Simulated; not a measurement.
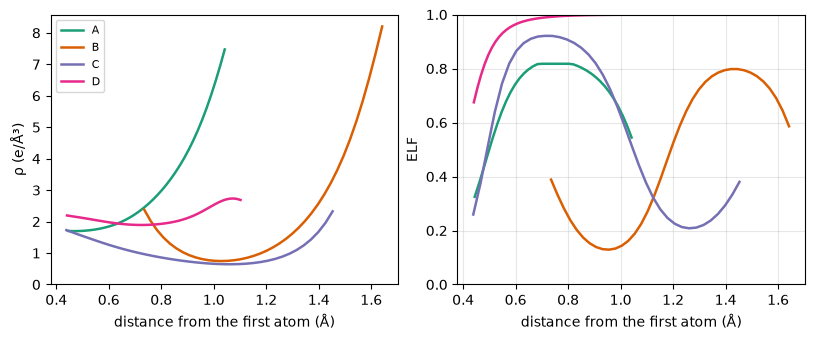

*CH₂F₃In. Electron density and ELF along straight lines between neighbouring atoms. The curves leave out the atomic cores.*

Geometry: B3LYP-D3(BJ)/def2-SVP; core potentials replace the inner electrons of In.

Computed with an electronic-structure code, isolated molecule in a Gaussian basis; Kohn-Sham density functional theory, functional PBE0.

```xyz
7

C     0.6098   -1.1378    0.8401
F    -1.1903    2.0386    0.5999
F     1.7256   -1.7164    0.3043
F     1.4301    1.8581   -1.2253
In    0.3133    0.8914    0.0634
H    -0.2883   -1.7237    0.5860
H     0.7023   -1.0632    1.9356
```

### Which curve belongs to which contact (C–F, C–H, C–In and In–F)? The first atom named is at distance zero.

Curve A: C–F (1.37 Å): the density is about 2.1 e/Å³ at the midpoint, with its minimum of 1.7 e/Å³ about 0.5 Å from C; the ELF peaks at about 0.80 between the atoms; a shared but strongly polarised pair. Curve B: In–F (1.96 Å): the density is about 0.77 e/Å³ at the midpoint; the ELF peaks at about 0.80 in the valence shell of F, 0.5 Å from its nucleus, and drops to about 0.15 between the two atoms. Curve C: C–In (2.19 Å): ρ at the midpoint is about 0.65 e/Å³; the ELF peaks at about 0.90 in the valence shell of C, 0.7 Å from its nucleus, and drops to about 0.20 between the two atoms. Curve D: C–H (1.10 Å): ρ at the midpoint is about 2 e/Å³; the ELF climbs to about 1 towards the hydrogen, as it does in any bond to H; an ordinary covalent bond to hydrogen.

Run time: the run behind this (7 atoms in its input) took 6.6 s on one thread of AMD EPYC 9R45 (Zen 5). Launch command: `dft run input.yaml --threads 1 --pin off --max-ram 2610MiB --events-out events.jsonl --progress --plain --runs-dir runs`. The host was shared with other jobs. The program was a development build.
